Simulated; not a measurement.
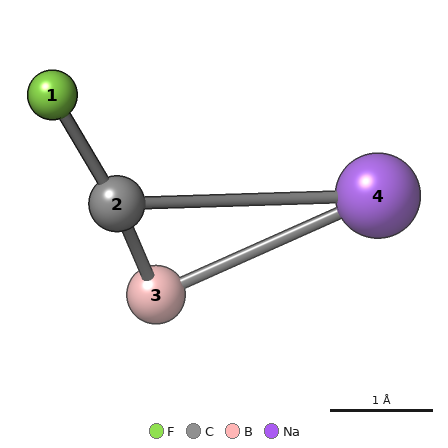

Orthographic view. Distant atoms are faded towards the background colour. State: neutral, doublet. The geometry was computed by an optimisation with PBE-D4/def2-SVP. No frequency run is at hand to confirm it as a minimum.

Give the distance matrix in Å.

| atom | F1 | C2 | B3 | Na4 |
| --- | --- | --- | --- | --- |
| F1 | 0.00 |  |  |  |
| C2 | 1.32 | 0.00 |  |  |
| B3 | 2.64 | 1.40 | 0.00 |  |
| Na4 | 3.52 | 2.65 | 2.42 | 0.00 |

Cost: the calculation behind this (4 atoms in its input) needed 27 s of wall time on 2 threads of Arm Neoverse V1. The host was shared with other jobs. The program was a development build.
